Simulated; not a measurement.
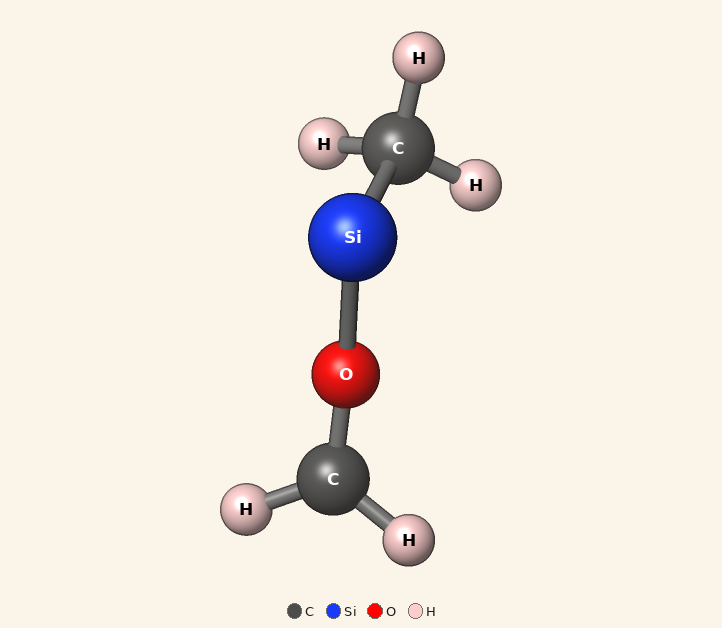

Simulated data, not a measurement (program: the program).

Charge +1, singlet.

Describe the molecule.

The species is C2H5OSi(+). Coordination, clear cases only: 1 C tetrahedral; 1 Si bent; 1 C trigonal planar.

Timing: the run behind this (9 atoms in its input) took 38 s on 2 threads of Arm Neoverse V1. The host was shared, so the time is rough. The program was a development build.
